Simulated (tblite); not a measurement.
Run report: C$_{4}$H$_{13}$ClSSi$_{2}$, geometry relaxation (part 2 of 2)

The same run, continued: C$_{4}$H$_{13}$ClSSi$_{2}$, SMILES CC(C)[SiH2]SC[SiH2]Cl; GFN2-xTB geometry optimisation, gas phase (tblite 0.8.0). It belongs to a series of runs on one base structure; here: constitutional isomer.

Geometry of the input (Å):
```
C  -2.4940  1.2580  -0.6909
C  -2.1549  -0.2281  -0.6968
C  -2.5987  -0.8722  0.6357
Si -0.3411  -0.5817  -1.1257
S  0.9557  0.2676  0.3760
C  2.6139  -0.1801  -0.2245
Si 3.9055  0.4805  0.9344
Cl 5.7671  -0.0467  0.2386
H  -2.2388  1.7270  -1.6448
H  -1.9803  1.8026  0.1076
H  -3.5807  1.4019  -0.5355
H  -2.7392  -0.7046  -1.4869
H  -2.0919  -0.4343  1.5039
H  -2.4214  -1.9501  0.6363
H  -3.6857  -0.7066  0.7840
H  0.0122  0.0050  -2.4172
H  -0.0855  -2.0468  -1.1507
H  2.7660  0.2291  -1.2244
H  2.6924  -1.2665  -0.2844
H  3.7982  -0.1063  2.3074
H  3.8921  1.9694  1.0195
```

Trajectory as extended XYZ, continued:
```
21
Properties=species:S:1:pos:R:3:forces:R:3 step=25 energy=-721.49730
C    -2.4562    1.2492   -0.6966   -0.0060   0.0180  -0.0050
C    -2.1429   -0.2443   -0.7050   -0.0190   0.0060   0.0220
C    -2.5604   -0.8724    0.6217   -0.0100  -0.0120   0.0190
Si   -0.3119   -0.5763   -1.0947   -0.0140   0.0000   0.0120
S     0.9028    0.3116    0.4362   -0.0070  -0.0080  -0.0070
C     2.5400   -0.1765   -0.2189   -0.0200   0.0050   0.0000
Si    3.8854    0.4872    0.9496    0.0070   0.0040   0.0110
Cl    5.6697   -0.0675    0.1931    0.0030  -0.0080  -0.0140
H    -2.1966    1.7107   -1.6465    0.0170   0.0030  -0.0200
H    -1.8990    1.7489    0.0932    0.0180  -0.0040  -0.0020
H    -3.5179    1.4151   -0.5195   -0.0150  -0.0040   0.0100
H    -2.7345   -0.7111   -1.4995    0.0210   0.0040  -0.0100
H    -2.0048   -0.4262    1.4441    0.0180  -0.0070  -0.0040
H    -2.3784   -1.9449    0.6229    0.0160  -0.0100  -0.0010
H    -3.6221   -0.7098    0.8028   -0.0100   0.0100  -0.0010
H     0.0916    0.0350   -2.3623    0.0000  -0.0190  -0.0090
H    -0.0102   -2.0093   -1.0953    0.0000   0.0070  -0.0210
H     2.6273    0.2317   -1.2242    0.0080   0.0150  -0.0050
H     2.5562   -1.2624   -0.2951    0.0000  -0.0050   0.0160
H     3.7281   -0.1164    2.2685   -0.0040   0.0150  -0.0010
H     3.8249    1.9445    0.9874   -0.0050  -0.0080   0.0110
21
Properties=species:S:1:pos:R:3:forces:R:3 step=27 energy=-721.49761
C    -2.4553    1.2504   -0.6968   -0.0020  -0.0040  -0.0010
C    -2.1429   -0.2438   -0.7034    0.0030   0.0060  -0.0040
C    -2.5597   -0.8733    0.6229   -0.0020   0.0020  -0.0040
Si   -0.3118   -0.5763   -1.0939   -0.0220   0.0060  -0.0090
S     0.9017    0.3118    0.4365   -0.0310   0.0050   0.0110
C     2.5367   -0.1757   -0.2182    0.0280   0.0010  -0.0010
Si    3.8836    0.4876    0.9500    0.0100  -0.0090  -0.0150
Cl    5.6670   -0.0689    0.1911   -0.0050  -0.0050  -0.0100
H    -2.1948    1.7098   -1.6482    0.0020  -0.0020   0.0030
H    -1.8970    1.7501    0.0926    0.0100  -0.0030  -0.0100
H    -3.5173    1.4146   -0.5186   -0.0040   0.0100   0.0020
H    -2.7337   -0.7103   -1.4990    0.0200   0.0050  -0.0020
H    -2.0029   -0.4276    1.4447    0.0130  -0.0090   0.0010
H    -2.3767   -1.9458    0.6216    0.0050  -0.0020   0.0050
H    -3.6212   -0.7089    0.8026   -0.0120  -0.0020   0.0130
H     0.0931    0.0324   -2.3631   -0.0050  -0.0170   0.0020
H    -0.0087   -2.0085   -1.0978    0.0000  -0.0040  -0.0150
H     2.6254    0.2326   -1.2235    0.0050   0.0110  -0.0030
H     2.5545   -1.2617   -0.2937   -0.0020  -0.0040   0.0120
H     3.7272   -0.1160    2.2681   -0.0050   0.0080   0.0140
H     3.8238    1.9441    0.9877   -0.0040   0.0060   0.0120
21
Properties=species:S:1:pos:R:3:forces:R:3 step=29 energy=-721.49786
C    -2.4548    1.2514   -0.6970    0.0020  -0.0110   0.0040
C    -2.1429   -0.2429   -0.7020    0.0080  -0.0010  -0.0120
C    -2.5593   -0.8739    0.6239    0.0040   0.0090  -0.0120
Si   -0.3130   -0.5761   -1.0938    0.0010  -0.0030  -0.0120
S     0.8989    0.3120    0.4371   -0.0050   0.0010   0.0030
C     2.5353   -0.1749   -0.2176    0.0130   0.0020   0.0030
Si    3.8830    0.4875    0.9498    0.0030  -0.0040  -0.0060
Cl    5.6645   -0.0705    0.1886   -0.0010  -0.0050  -0.0100
H    -2.1933    1.7089   -1.6495   -0.0110  -0.0040   0.0150
H    -1.8948    1.7512    0.0913    0.0020   0.0000  -0.0100
H    -3.5170    1.4149   -0.5176    0.0100   0.0180  -0.0040
H    -2.7318   -0.7093   -1.4986    0.0030   0.0000  -0.0040
H    -2.0007   -0.4295    1.4455    0.0020  -0.0080  -0.0010
H    -2.3750   -1.9465    0.6209   -0.0090   0.0100   0.0050
H    -3.6210   -0.7084    0.8034    0.0040  -0.0120   0.0180
H     0.0938    0.0288   -2.3640   -0.0080  -0.0070  -0.0010
H    -0.0077   -2.0079   -1.1014   -0.0050  -0.0050  -0.0080
H     2.6246    0.2342   -1.2229   -0.0010  -0.0010   0.0060
H     2.5532   -1.2613   -0.2916   -0.0050   0.0080   0.0020
H     3.7264   -0.1149    2.2685   -0.0030   0.0060   0.0120
H     3.8226    1.9440    0.9889   -0.0010   0.0070   0.0100
21
Properties=species:S:1:pos:R:3:forces:R:3 step=31 energy=-721.49801
C    -2.4541    1.2514   -0.6969    0.0020   0.0000   0.0020
C    -2.1422   -0.2424   -0.7018   -0.0030  -0.0070  -0.0030
C    -2.5586   -0.8738    0.6238    0.0020   0.0010   0.0000
Si   -0.3134   -0.5763   -1.0945    0.0160  -0.0090   0.0010
S     0.8968    0.3122    0.4378    0.0160  -0.0050  -0.0090
C     2.5348   -0.1741   -0.2170   -0.0160   0.0040   0.0060
Si    3.8826    0.4874    0.9495    0.0010   0.0080   0.0150
Cl    5.6624   -0.0719    0.1863    0.0030  -0.0050  -0.0090
H    -2.1930    1.7080   -1.6495   -0.0090   0.0020   0.0010
H    -1.8931    1.7521    0.0899    0.0040   0.0000   0.0000
H    -3.5159    1.4163   -0.5172    0.0070   0.0140  -0.0010
H    -2.7305   -0.7087   -1.4985   -0.0090  -0.0050  -0.0100
H    -1.9991   -0.4314    1.4459    0.0000   0.0000  -0.0040
H    -2.3745   -1.9464    0.6206   -0.0100   0.0040   0.0000
H    -3.6204   -0.7088    0.8050    0.0110  -0.0080   0.0120
H     0.0941    0.0261   -2.3647   -0.0050   0.0040  -0.0110
H    -0.0072   -2.0079   -1.1042   -0.0070  -0.0060  -0.0030
H     2.6235    0.2352   -1.2222   -0.0020  -0.0040   0.0060
H     2.5518   -1.2605   -0.2901   -0.0030   0.0060  -0.0020
H     3.7255   -0.1138    2.2693    0.0000   0.0080   0.0020
H     3.8217    1.9443    0.9902    0.0020  -0.0010   0.0070
21
Properties=species:S:1:pos:R:3:forces:R:3 step=33 energy=-721.49816
C    -2.4532    1.2512   -0.6967    0.0030   0.0080  -0.0040
C    -2.1418   -0.2425   -0.7021   -0.0090  -0.0050   0.0030
C    -2.5578   -0.8736    0.6237    0.0010  -0.0090   0.0080
Si   -0.3129   -0.5770   -1.0952    0.0060  -0.0050   0.0030
S     0.8957    0.3122    0.4379    0.0060  -0.0010  -0.0060
C     2.5336   -0.1731   -0.2158   -0.0090   0.0020   0.0060
Si    3.8823    0.4877    0.9501    0.0020   0.0070   0.0130
Cl    5.6606   -0.0737    0.1833   -0.0060   0.0000  -0.0030
H    -2.1935    1.7073   -1.6494   -0.0010   0.0080  -0.0160
H    -1.8911    1.7527    0.0885    0.0070  -0.0020   0.0080
H    -3.5145    1.4188   -0.5169    0.0000   0.0020   0.0060
H    -2.7298   -0.7085   -1.4993   -0.0110  -0.0050  -0.0050
H    -1.9973   -0.4331    1.4459    0.0050   0.0090  -0.0040
H    -2.3747   -1.9460    0.6204   -0.0030  -0.0120  -0.0050
H    -3.6191   -0.7098    0.8077    0.0060   0.0040   0.0030
H     0.0938    0.0239   -2.3662   -0.0030   0.0090  -0.0130
H    -0.0073   -2.0085   -1.1069   -0.0060  -0.0100   0.0020
H     2.6223    0.2359   -1.2210    0.0000  -0.0010   0.0020
H     2.5502   -1.2593   -0.2889    0.0020  -0.0010  -0.0030
H     3.7246   -0.1121    2.2706    0.0040   0.0060  -0.0010
H     3.8209    1.9446    0.9921    0.0050  -0.0030   0.0050
21
Properties=species:S:1:pos:R:3:forces:R:3 step=35 energy=-721.49825
C    -2.4527    1.2516   -0.6968    0.0030   0.0020  -0.0050
C    -2.1421   -0.2429   -0.7023   -0.0020   0.0010  -0.0020
C    -2.5574   -0.8740    0.6240    0.0030  -0.0060   0.0000
Si   -0.3125   -0.5777   -1.0956   -0.0110   0.0000  -0.0080
S     0.8954    0.3120    0.4375   -0.0110   0.0040   0.0020
C     2.5328   -0.1725   -0.2148    0.0120  -0.0020   0.0020
Si    3.8824    0.4882    0.9511   -0.0020  -0.0010  -0.0030
Cl    5.6595   -0.0747    0.1813   -0.0120   0.0030   0.0030
H    -2.1939    1.7074   -1.6501    0.0030   0.0040  -0.0080
H    -1.8894    1.7527    0.0881    0.0050  -0.0050   0.0010
H    -3.5137    1.4206   -0.5163    0.0030  -0.0040   0.0080
H    -2.7299   -0.7087   -1.5001   -0.0070   0.0000   0.0070
H    -1.9959   -0.4335    1.4455    0.0070   0.0060  -0.0040
H    -2.3752   -1.9465    0.6202    0.0020  -0.0130  -0.0040
H    -3.6182   -0.7103    0.8097   -0.0010   0.0090  -0.0010
H     0.0931    0.0231   -2.3678   -0.0040   0.0050  -0.0010
H    -0.0080   -2.0096   -1.1086   -0.0040  -0.0070   0.0040
H     2.6219    0.2362   -1.2201    0.0020   0.0010   0.0020
H     2.5495   -1.2586   -0.2884    0.0050  -0.0020  -0.0010
H     3.7244   -0.1106    2.2715    0.0050   0.0010   0.0050
H     3.8209    1.9448    0.9938    0.0060   0.0040   0.0030
21
Properties=species:S:1:pos:R:3:forces:R:3 step=37 energy=-721.49834
C    -2.4519    1.2521   -0.6973    0.0010  -0.0070   0.0000
C    -2.1426   -0.2432   -0.7025    0.0030   0.0030  -0.0050
C    -2.5567   -0.8749    0.6243    0.0020   0.0040  -0.0080
Si   -0.3127   -0.5785   -1.0966   -0.0130  -0.0010  -0.0110
S     0.8944    0.3121    0.4371   -0.0120   0.0000  -0.0030
C     2.5327   -0.1720   -0.2138    0.0060  -0.0030  -0.0030
Si    3.8824    0.4888    0.9520   -0.0080  -0.0020  -0.0050
Cl    5.6575   -0.0754    0.1797   -0.0050   0.0020   0.0020
H    -2.1942    1.7077   -1.6515    0.0020  -0.0040   0.0080
H    -1.8877    1.7525    0.0877    0.0030  -0.0070  -0.0100
H    -3.5127    1.4219   -0.5151    0.0060  -0.0050   0.0050
H    -2.7308   -0.7089   -1.5002   -0.0070   0.0030   0.0120
H    -1.9943   -0.4335    1.4450    0.0060  -0.0050  -0.0060
H    -2.3755   -1.9479    0.6196    0.0030   0.0040   0.0000
H    -3.6172   -0.7100    0.8114    0.0010   0.0060  -0.0020
H     0.0921    0.0228   -2.3695   -0.0050   0.0000   0.0090
H    -0.0090   -2.0111   -1.1098   -0.0040   0.0040   0.0040
H     2.6219    0.2365   -1.2192    0.0040   0.0030   0.0020
H     2.5494   -1.2582   -0.2879    0.0050  -0.0010   0.0020
H     3.7247   -0.1092    2.2727    0.0050  -0.0020   0.0080
H     3.8215    1.9451    0.9956    0.0060   0.0070   0.0010
21
Properties=species:S:1:pos:R:3:forces:R:3 step=39 energy=-721.49845
C    -2.4506    1.2523   -0.6979   -0.0010  -0.0080   0.0050
C    -2.1428   -0.2433   -0.7031   -0.0010  -0.0030  -0.0020
C    -2.5555   -0.8756    0.6242    0.0000   0.0110  -0.0060
Si   -0.3139   -0.5796   -1.0986    0.0000  -0.0030   0.0010
S     0.8921    0.3123    0.4364    0.0000  -0.0110  -0.0150
C     2.5323   -0.1715   -0.2125   -0.0180   0.0000  -0.0030
Si    3.8814    0.4895    0.9530   -0.0090   0.0040   0.0080
Cl    5.6540   -0.0763    0.1777    0.0060   0.0000   0.0000
H    -2.1942    1.7078   -1.6527    0.0010  -0.0080   0.0140
H    -1.8848    1.7518    0.0864    0.0080  -0.0030  -0.0100
H    -3.5107    1.4232   -0.5132    0.0020  -0.0040   0.0010
H    -2.7326   -0.7088   -1.4994   -0.0100   0.0010   0.0020
H    -1.9915   -0.4341    1.4438    0.0060  -0.0130  -0.0060
H    -2.3755   -1.9493    0.6187    0.0020   0.0210   0.0010
H    -3.6156   -0.7092    0.8133    0.0050   0.0010  -0.0050
H     0.0907    0.0222   -2.3710   -0.0030   0.0000   0.0050
H    -0.0104   -2.0126   -1.1111   -0.0040   0.0110   0.0040
H     2.6216    0.2373   -1.2178    0.0050   0.0040   0.0000
H     2.5493   -1.2576   -0.2872    0.0040   0.0000   0.0050
H     3.7253   -0.1075    2.2746    0.0040  -0.0020   0.0030
H     3.8225    1.9461    0.9978    0.0040   0.0030  -0.0010
21
Properties=species:S:1:pos:R:3:forces:R:3 step=41 energy=-721.49862
C    -2.4485    1.2517   -0.6984   -0.0020  -0.0010   0.0080
C    -2.1433   -0.2439   -0.7043   -0.0090  -0.0080   0.0000
C    -2.5536   -0.8760    0.6234   -0.0010   0.0090   0.0050
Si   -0.3159   -0.5815   -1.1018    0.0100  -0.0020   0.0100
S     0.8880    0.3117    0.4343    0.0070  -0.0140  -0.0130
C     2.5305   -0.1706   -0.2107   -0.0230   0.0050   0.0010
Si    3.8791    0.4908    0.9551   -0.0010   0.0070   0.0150
Cl    5.6488   -0.0778    0.1744    0.0070   0.0010   0.0030
H    -2.1940    1.7071   -1.6535   -0.0010  -0.0070   0.0040
H    -1.8793    1.7501    0.0835    0.0140   0.0030   0.0020
H    -3.5073    1.4249   -0.5098   -0.0070  -0.0040   0.0000
H    -2.7364   -0.7086   -1.4979   -0.0110  -0.0030  -0.0150
H    -1.9861   -0.4359    1.4411    0.0080  -0.0100   0.0030
H    -2.3754   -1.9499    0.6173    0.0000   0.0190  -0.0010
H    -3.6126   -0.7076    0.8161    0.0030   0.0010  -0.0060
H     0.0882    0.0216   -2.3728    0.0010   0.0020  -0.0070
H    -0.0129   -2.0141   -1.1126   -0.0010   0.0040   0.0010
H     2.6215    0.2387   -1.2155    0.0040   0.0020  -0.0040
H     2.5493   -1.2568   -0.2855    0.0010   0.0010   0.0040
H     3.7265   -0.1052    2.2780    0.0020  -0.0010  -0.0060
H     3.8244    1.9480    1.0014    0.0000  -0.0050  -0.0040
21
Properties=species:S:1:pos:R:3:forces:R:3 step=43 energy=-721.49872
C    -2.4476    1.2512   -0.6983    0.0000   0.0020   0.0040
C    -2.1442   -0.2446   -0.7052   -0.0060  -0.0020  -0.0030
C    -2.5526   -0.8756    0.6231    0.0000   0.0020   0.0050
Si   -0.3169   -0.5826   -1.1033    0.0000   0.0010  -0.0020
S     0.8860    0.3107    0.4325    0.0000  -0.0020   0.0050
C     2.5288   -0.1700   -0.2097    0.0050   0.0040   0.0020
Si    3.8777    0.4918    0.9568    0.0030   0.0000   0.0000
Cl    5.6463   -0.0785    0.1729   -0.0010   0.0030   0.0080
H    -2.1941    1.7064   -1.6536   -0.0030  -0.0050  -0.0030
H    -1.8753    1.7490    0.0819    0.0080   0.0010   0.0050
H    -3.5058    1.4257   -0.5078   -0.0040  -0.0020   0.0020
H    -2.7392   -0.7087   -1.4980   -0.0050  -0.0010  -0.0120
H    -1.9824   -0.4373    1.4396    0.0060   0.0000   0.0080
H    -2.3752   -1.9492    0.6166   -0.0010   0.0010  -0.0020
H    -3.6110   -0.7065    0.8174   -0.0020   0.0040   0.0000
H     0.0866    0.0216   -2.3740    0.0020   0.0000  -0.0080
H    -0.0146   -2.0148   -1.1132    0.0020  -0.0050  -0.0010
H     2.6219    0.2397   -1.2144    0.0010  -0.0010  -0.0020
H     2.5495   -1.2563   -0.2844   -0.0020   0.0040   0.0020
H     3.7273   -0.1038    2.2799    0.0000  -0.0030  -0.0040
H     3.8257    1.9489    1.0033   -0.0030  -0.0030  -0.0050
21
Properties=species:S:1:pos:R:3:forces:R:3 step=45 energy=-721.49875
C    -2.4475    1.2513   -0.6980    0.0000  -0.0010   0.0000
C    -2.1447   -0.2449   -0.7056    0.0010   0.0020  -0.0020
C    -2.5525   -0.8753    0.6233    0.0010   0.0000  -0.0010
Si   -0.3171   -0.5828   -1.1038   -0.0050   0.0000  -0.0070
S     0.8857    0.3102    0.4322   -0.0030   0.0020   0.0070
C     2.5287   -0.1696   -0.2095    0.0090   0.0020   0.0000
Si    3.8776    0.4920    0.9572    0.0010  -0.0020  -0.0050
Cl    5.6461   -0.0783    0.1732    0.0010   0.0030   0.0070
H    -2.1943    1.7059   -1.6537   -0.0030  -0.0020   0.0000
H    -1.8741    1.7488    0.0819    0.0000  -0.0040  -0.0010
H    -3.5058    1.4256   -0.5073    0.0030   0.0010   0.0040
H    -2.7402   -0.7088   -1.4988    0.0000   0.0030   0.0010
H    -1.9814   -0.4377    1.4398    0.0010   0.0020   0.0010
H    -2.3754   -1.9488    0.6164   -0.0020  -0.0040   0.0000
H    -3.6109   -0.7059    0.8176    0.0000   0.0050   0.0040
H     0.0863    0.0215   -2.3748    0.0010  -0.0030  -0.0020
H    -0.0150   -2.0152   -1.1134    0.0020  -0.0020  -0.0020
H     2.6223    0.2398   -1.2143    0.0000  -0.0010   0.0000
H     2.5497   -1.2559   -0.2840   -0.0010   0.0040   0.0020
H     3.7276   -0.1038    2.2800   -0.0020  -0.0040   0.0000
H     3.8259    1.9489    1.0034   -0.0030   0.0010  -0.0040
```

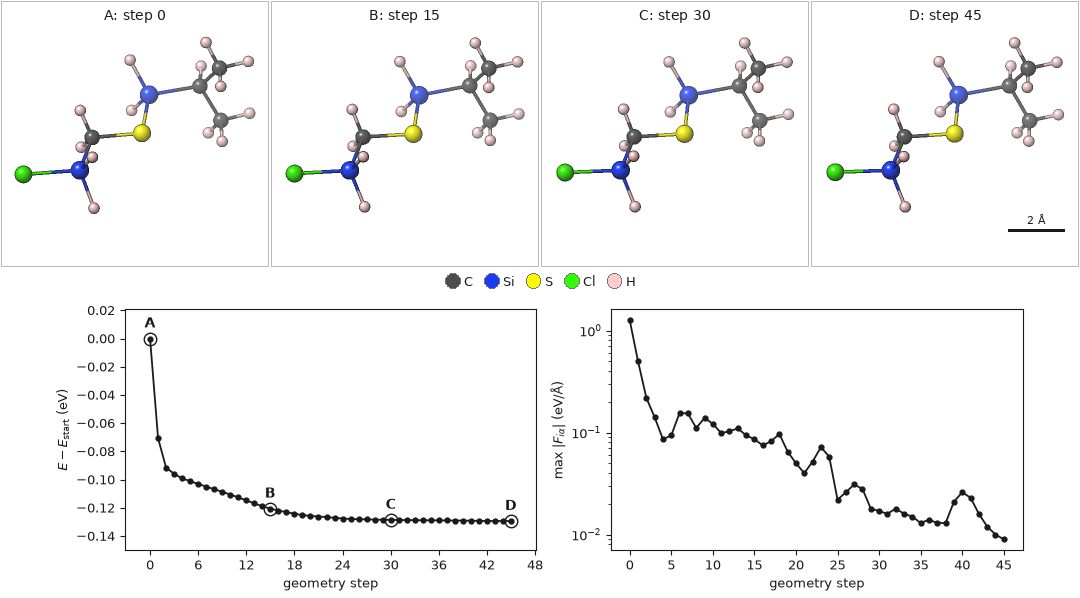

Fig. 1: Frames of the relaxation (ball-and-stick view, seen at a tilt) above the curves, on which the letters mark them (steps are counted from 0).

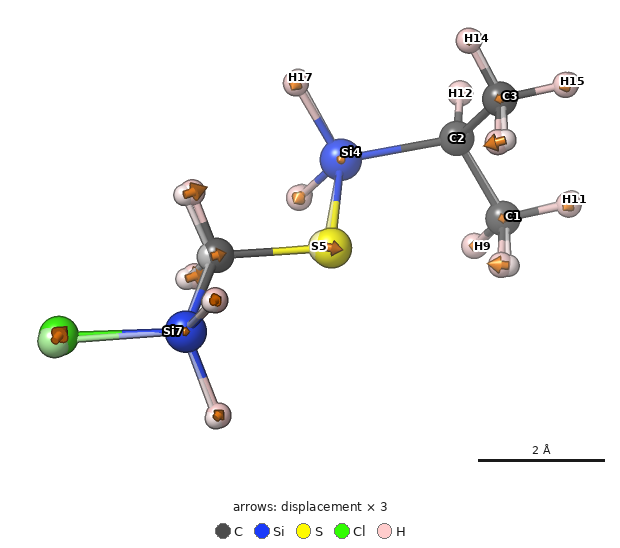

Fig. 2: Start (faint) and end (solid) with the displacements as orange arrows, magnified 3 times (ball-and-stick view, seen at a tilt). The two geometries are laid on each other by the best rigid fit. The largest moves after the best rigid fit, 0.14 Å, are those of Cl8, H18 and H19. By element the largest moves are H 0.14 Å, Cl 0.14 Å, S 0.10 Å, C 0.09 Å, Si 0.04 Å. Distances before and after: C6–Si7 1.857 → 1.902 Å, Si7–Cl8 2.056 → 2.017 Å, Si7–H20 1.497 → 1.459 Å, Si4–H17 1.487 → 1.464 Å. Among the angles that change: Si4–S5–C6 102.8° → 98.2°, Cl8–Si7–H20 105.9° → 109.1°, C6–Si7–H20 112.5° → 110.0°. The energy falls by 0.129 eV in 45 geometry steps. Largest force component: 1.3 eV/Å at the start, 0.009 eV/Å at the end. (Atoms are counted from 1 in the order of the input.)

Key numbers:

```json
{"quantity": "outcome", "value": "converged"}
{"quantity": "total energy", "value": "−721.4988 eV"}
{"quantity": "peak memory", "value": "0.18 GiB"}
```

Run time: the GFN2-xTB geometry optimisation behind this (21 atoms in its input) took 0.45 s (wall time) on one thread of Arm Neoverse V2. The host was shared, so the time is rough.
